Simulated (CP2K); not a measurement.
**C4H8O (butyraldehyde) at PM6**

Aim: the vertical ionisation energy of C4H8O (butyraldehyde) at PM6, from 2 runs. 

The results are computed with CP2K 2026.2.

### Step 1. The molecule

C4H8O: 13 atoms, total charge 0, spin state singlet. As SMILES, `CCCC=O`. The coordinates come from a PBE0-D4/def2-TZVP relaxation. This is one conformer, not always the lowest.

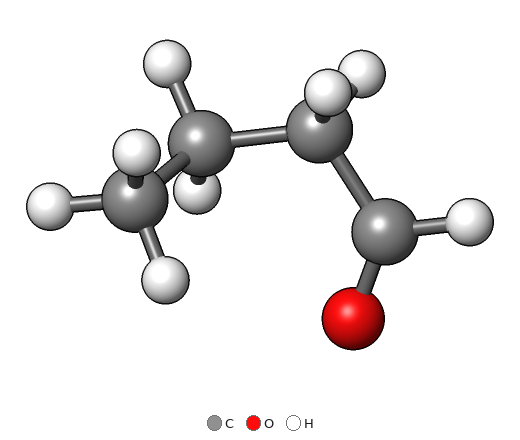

The structure, seen from a chosen angle (carbon grey, oxygen red, hydrogen white).

### Step 2. A single-point energy at PM6

The input, qs.inp:

```
&force_eval
  method QS
  &dft
    &qs
      method PM6
      eps_default 1.0E-10
      &se
        &coulomb
          cutoff [angstrom] 50
          rc_range [angstrom] 0
        &end
        &exchange
          cutoff [angstrom] 50
          rc_range [angstrom] 0
        &end
      &end
    &end
    &poisson
      periodic NONE
      poisson_solver ANALYTIC
    &end
    &scf
      scf_guess ATOMIC
      eps_scf 1.0E-07
      max_scf 150
      added_mos 8
      &diagonalization
        algorithm STANDARD
      &end
      &mixing
        method DIRECT_P_MIXING
        alpha 0.4
      &end
    &end
    &print
      &moments
        periodic F
        reference COM
        max_moment 1
      &end
      &mo ON
        energies T
        occupation_numbers T
        ndigits 6
        &each
          qs_scf 0
        &end
        add_last NUMERIC
      &end
      &hirshfeld OFF
      &end
    &end
  &end
  &subsys
    &cell
      abc 19.7 19 20.2
      periodic NONE
    &end
    &coord
      C      8.440200     9.846750    11.149450
      C      9.956400     9.942650    11.198150
      C     10.640700     9.053350    10.176250
      C     10.529100     9.515850     8.754350
      O     10.038700    10.553350     8.401350
      H      7.982000    10.487250    11.905950
      H      8.104600     8.822250    11.336250
      H      8.058800    10.156850    10.175150
      H     10.312100     9.669650    12.195950
      H     10.264500    10.977650    11.025650
      H     10.263500     8.022350    10.216150
      H     11.718000     8.961750    10.374950
      H     10.963600     8.817950     8.004050
    &end
  &end
&end
&global
  project qs
  run_type ENERGY
  print_level MEDIUM
&end
```

Started as:

```sh
OMP_NUM_THREADS=1 cp2k.psmp -i qs.inp > qs.out 2>&1
```

The log of the run:

```text
CP2K| version string:                                       CP2K version 2026.2
[...]
 GLOBAL| Method name                                                        CP2K
[...]
 GLOBAL| Run type                                                         ENERGY
[...]
                             - Atoms:                                         13
[...]
                             - Spherical basis functions:                     28
[...]
 Number of electrons:                                                         30
[...]
     1 P_Mix/Diag. 0.40E+00    0.0     0.79766890       -24.2011723917 -2.42E+01
[...]
    23 DIIS/Diag.  0.50E-07    0.0     0.00000004       -32.7128448825 -6.39E-14
  *** SCF run converged in    23 steps ***
  Core-core repulsion energy [eV]:                           2370.67869968685000
  Core Hamiltonian energy [eV]:                             -1439.27611896691815
  Two-electron integral energy [eV]:                        -3643.12871971546610
  Electronic energy [eV]:                                   -3260.84047882465075
  Total energy [eV]:                                         -890.16177913780098
  Atomic reference energy [eV]:                               888.20874026569800
  Heat of formation [kcal/mol]:                               -45.03814989605366
[...]
 SE_DIPOLE| Moment [Debye]         -1.14513447       2.53314144      -1.21898924
 SE_DIPOLE| Derivative [a.u.]       0.00000000       0.00000000       0.00000000
 ENERGY| Total FORCE_EVAL ( QS ) energy [hartree]            -32.712844882504051
[...]
```

It took 0.28 s on 1 thread of Arm Neoverse V1, shared host.

### Step 3. The doublet cation, same level

The input, qs.inp:

```
&GLOBAL
   PROJECT_NAME qs
   RUN_TYPE ENERGY
   PRINT_LEVEL MEDIUM
&END GLOBAL
&FORCE_EVAL
   METHOD QUICKSTEP
   &DFT
      CHARGE 1
      MULTIPLICITY 2
      UKS T
      &QS
         METHOD PM6
         EPS_DEFAULT 1.0E-10
         &SE
            &COULOMB
               CUTOFF [angstrom] 50
               RC_RANGE [angstrom] 0
            &END COULOMB
            &EXCHANGE
               CUTOFF [angstrom] 50
               RC_RANGE [angstrom] 0
            &END EXCHANGE
         &END SE
      &END QS
      ! cluster boundary conditions
      &POISSON
         PERIODIC NONE
         POISSON_SOLVER ANALYTIC
      &END POISSON
      ! self-consistent field
      &SCF
         SCF_GUESS ATOMIC
         EPS_SCF 1.0E-07
         MAX_SCF 150
         ADDED_MOS 8
         &DIAGONALIZATION
            ALGORITHM STANDARD
         &END DIAGONALIZATION
         &MIXING
            METHOD DIRECT_P_MIXING
            ALPHA 0.4
         &END MIXING
      &END SCF
      ! extra output
      &PRINT
         &MOMENTS
            PERIODIC F
            REFERENCE COM
            MAX_MOMENT 1
         &END MOMENTS
         &MO ON
            ENERGIES T
            OCCUPATION_NUMBERS T
            NDIGITS 6
            &EACH
               QS_SCF 0
            &END EACH
            ADD_LAST NUMERIC
         &END MO
         &HIRSHFELD OFF
         &END HIRSHFELD
      &END PRINT
   &END DFT
   &SUBSYS
      &CELL
         ABC 19.7 19 20.2
         PERIODIC NONE
      &END CELL
      &COORD
         C      8.440200     9.846750    11.149450
         C      9.956400     9.942650    11.198150
         C     10.640700     9.053350    10.176250
         C     10.529100     9.515850     8.754350
         O     10.038700    10.553350     8.401350
         H      7.982000    10.487250    11.905950
         H      8.104600     8.822250    11.336250
         H      8.058800    10.156850    10.175150
         H     10.312100     9.669650    12.195950
         H     10.264500    10.977650    11.025650
         H     10.263500     8.022350    10.216150
         H     11.718000     8.961750    10.374950
         H     10.963600     8.817950     8.004050
      &END COORD
   &END SUBSYS
&END FORCE_EVAL
```

Started as:

```sh
OMP_NUM_THREADS=1 cp2k.psmp -i qs.inp -o qs.out
```

The log of the run:

```text
CP2K| version string:                                       CP2K version 2026.2
[...]
 GLOBAL| Method name                                                        CP2K
[...]
 GLOBAL| Run type                                                         ENERGY
[...]
                             - Atoms:                                         13
[...]
                             - Spherical basis functions:                     28
[...]
 Number of electrons:                                                         15
[...]
     1 P_Mix/Diag. 0.40E+00    0.0     0.39180101       -23.8009881796 -2.38E+01
[...]
    32 DIIS/Diag.  0.52E-07    0.0     0.00000002       -32.3648343509 -3.20E-13
  *** SCF run converged in    32 steps ***
  Core-core repulsion energy [eV]:                           2370.67869968685000
  Core Hamiltonian energy [eV]:                             -1392.42392603184999
  Two-electron integral energy [eV]:                        -3717.89340926214663
  Electronic energy [eV]:                                   -3251.37063066292330
  Total energy [eV]:                                         -880.69193097607319
  Atomic reference energy [eV]:                               888.20874026569800
  Heat of formation [kcal/mol]:                               173.34175390049006
[...]
 SE_DIPOLE| Moment [Debye]         -2.71880937       1.72975273       3.47103987
 SE_DIPOLE| Derivative [a.u.]       0.00000000       0.00000000       0.00000000
 ENERGY| Total FORCE_EVAL ( QS ) energy [hartree]            -32.364834350895379
[...]
```

Wall time 0.34 s (1 thread of Arm Neoverse V1, shared host).

### Step 4. Outcome

At PM6:

| quantity | value |
| --- | --- |
| singlet C4H8O: total energy | -32.71284 Eh |
| singlet C4H8O: dipole moment | 3.04 D |
| singlet C4H8O: HOMO energy | -10.01 eV |
| singlet C4H8O: LUMO energy | 0.53 eV |
| singlet C4H8O: HOMO–LUMO gap | 10.54 eV |
| singlet C4H8O: heat of formation | -45.0 kcal/mol |
| doublet cation: total energy | -32.36483 Eh |
| doublet cation: HOMO energy (highest over α and β) | -16.43 eV |
| doublet cation: LUMO energy (lowest over α and β) | -8.93 eV |
| doublet cation: heat of formation | 173.3 kcal/mol |
| vertical ionisation energy (to the doublet cation) | 9.470 eV |

What this shows: Removing an electron at fixed nuclei costs 9.47 eV (914 kJ/mol).
